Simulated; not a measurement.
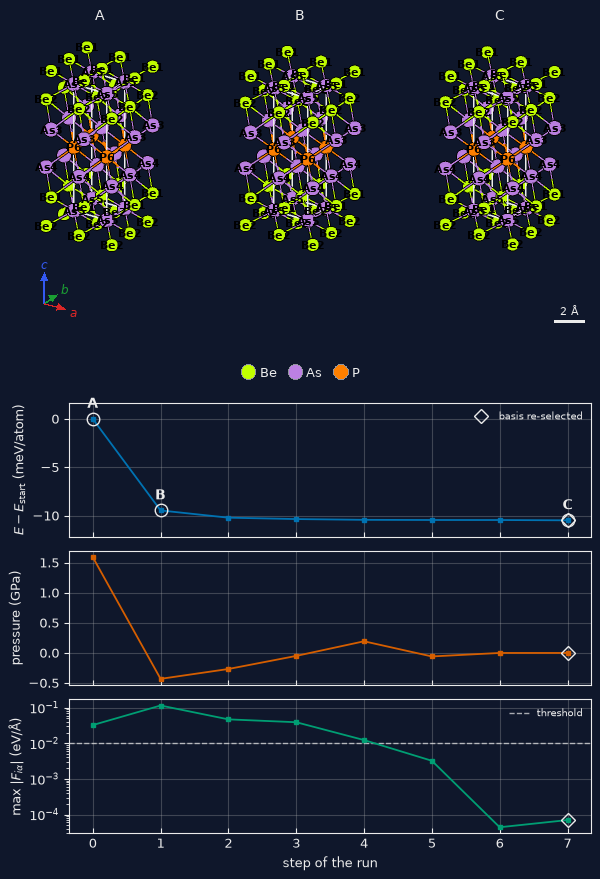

Frames of a relaxation of a crystal of Be2As3P (built on the Ca2H3Br-164 type type), marked on the history of the run. The picture is a ball-and-stick view of the cell of the calculation, seen slightly off an axis.

These are results of DFT, r2SCAN+rVV10, plane waves, PAW, not measurements.

Input
```yaml
crystal:
  lattice:
    - [3.4448857763, -2.3e-09, 0.0]
    - [-1.7224428861, 2.9833585966, 0.0]
    - [0.0, 0.0, 8.7308989296]
  atoms:
    - { symbol: Be, position: [0.6666666667, 0.3333333333, 0.1407672317] }
    - { symbol: Be, position: [0.3333333333, 0.6666666667, 0.8592327683] }
    - { symbol: As, position: [0.6666666667, 0.3333333333, 0.6768304429] }
    - { symbol: As, position: [0.3333333333, 0.6666666667, 0.3231695571] }
    - { symbol: As, position: [0.0, 0.0, 0.0] }
    - { symbol: P, position: [0.0, 0.0, 0.5] }
kpoints:
  mp_grid: { grid: [12, 12, 4] }
hamiltonian:
  xc: r2scan
  dispersion: rvv10
scf:
  occupations: { method: fermi_dirac, width: 0.03 }
relax:
  f_tol: 0.01
  cell: {}
  max_steps: 120
```

Command:
```bash
dft run input.yaml --threads 2 --pin off --max-ram 2211MiB --backend cpu --events-out ev --progress --plain --runs-dir out
```

Question: What happens along the run?

Answer: The largest moves relative to the cell, 0.042 Å, are those of Be1 and Be2. Be2 goes along +c. Largest moves by element: Be 0.042 Å, As 0.012 Å. P stays in place. The volume changes by +1.5 %, with a = b 3.445 → 3.529 Å (+2.4 %), c 8.731 → 8.445 Å (−3.3 %). Among the contacts that change: Be1–As4 2.548 → 2.573 Å, As3–P6 2.518 → 2.533 Å. Bond angles that change, for instance: Be1–As5–Be1 94.9° → 98.0°, As5–Be1–As5 94.9° → 98.0°, Be1–As5–Be2 85.1° → 82.0°. The space group stays P-3m1 (No. 164). The energy falls by 10.5 meV per atom in 6 accepted moves (7 points after the start). The largest force component goes from 0.032 to under 0.0001 eV/Å. Pressure: 1.59 GPa at the start and 0.00 GPa at the end. At 1 point the geometry stayed and the basis and grid were re-selected for the new cell (energy shift of less than 0.05 meV per atom at most each time). Energy changes below include the shifts from bases selected anew. From step 0 to 1: volume +1.9 %, energy −9.5 meV per atom. From step 1 to 7: Be atoms move most (0.03 Å), volume −0.4 %, energy −1.0 meV per atom.

Run time: the r2SCAN+rVV10 relaxation behind this (6 atoms in its input) needed 70 s of wall time on 2 threads of Intel Xeon Platinum 8488C (Sapphire Rapids), with a peak memory of 0.89 GiB. The host was shared, so the time is rough. The program was a development build.
